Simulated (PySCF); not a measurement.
**C₂H₁₂GeOSi₂: density, localisation and related maps**

Input

```
{"job": {"kind": "uv", "xc": "B3LYP", "basis": "def2-SVPD", "ip": true}, "charge": 0, "multiplicity": 1}
C      0.120723     1.958468    -0.112287
Si     0.536291     0.327343    -0.972154
Ge     2.448178    -0.656253     0.061041
C     -0.925363    -0.862928    -0.896487
Si    -1.709597    -1.072539     0.794407
O     -2.497946     0.315685     1.280683
H      0.878198     2.723322    -0.341479
H      0.100799     1.840765     0.983441
H     -0.858187     2.338173    -0.446467
H      0.886946     0.612798    -2.401297
H      3.720776     0.168365    -0.220313
H      2.278086    -0.742107     1.591712
H      2.686957    -2.086290    -0.465654
H     -0.596318    -1.853742    -1.257175
H     -1.708902    -0.512637    -1.591741
H     -2.760327    -2.127013     0.760548
H     -0.646509    -1.461777     1.777951
H     -1.955630     1.085151     1.472147
```

Command:

```sh
OMP_NUM_THREADS=1 python probes_run.py task.json out
```

Geometry: PBE0-D3(BJ)/def2-SVP.

Method: B3LYP/def2-SVPD, SCF density, gas phase (PySCF).

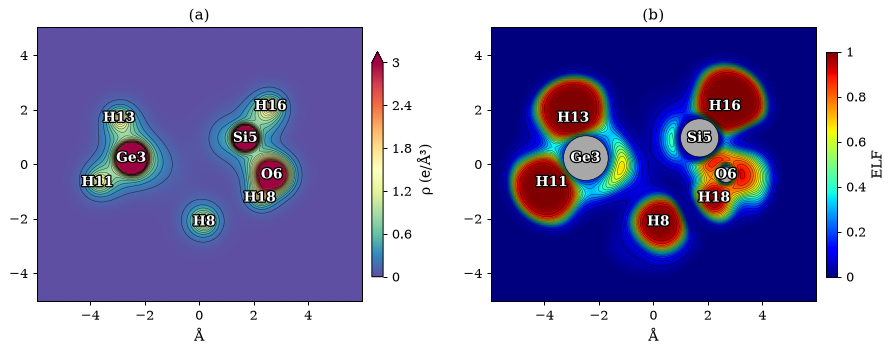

Figure 1. (a) electron density; (b) ELF on the plane of atoms O6, Si5 and H16. Grey discs cover the atomic cores in the ELF map.

What does the map show?

The plane passes through Ge, Si, O and H nuclei.
Si–O (1.67 Å): ρ is about 1.1 e/Å³ halfway; the ELF peaks at about 0.90 between the atoms, as expected for a shared but strongly polarised pair.
O–H (0.96 Å): ρ is about 3.7 e/Å³ halfway; the ELF climbs to about 1 towards the hydrogen, as it does in any bond to H; an ordinary covalent bond to hydrogen.
Si–H (1.49 Å): ρ is about 0.78 e/Å³ halfway; the ELF climbs to about 1 towards the hydrogen.
Ge–H (1.54 Å): ρ is about 1 e/Å³ halfway; the ELF climbs to about 1 towards the hydrogen.
The ELF also peaks beside O6, away from the bonds: lone-pair regions.

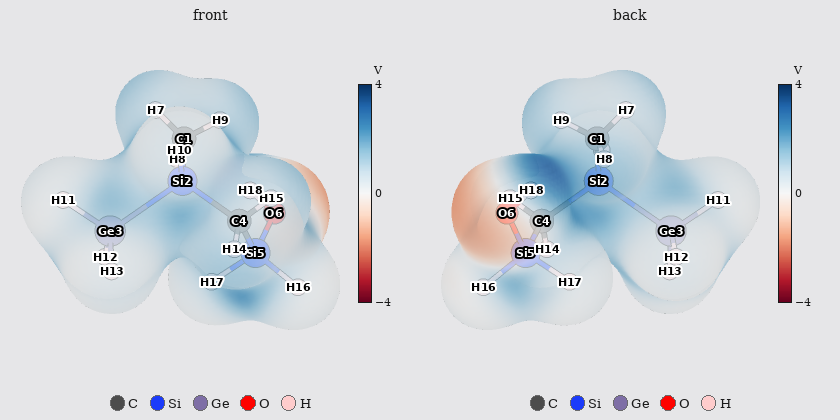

Figure 2. The molecular electrostatic potential painted on the density surface at 0.004 e/bohr³, seen from the front and from behind; the colour scale runs from red (negative) to blue (positive).

Where is the surface potential most negative and most positive?

The most negative region (about −1.6 V) lies over O6, the most positive (about +3.1 V) over H18. O6 is a likely acceptor of a hydrogen bond.

Timing: the TDDFT B3LYP/def2-SVPD run behind this (18 atoms in its input) took 7.7 min (wall time) on one thread of Arm Neoverse V1, with a peak memory of 1.2 GiB. The host was shared with other jobs, which can slow a run.
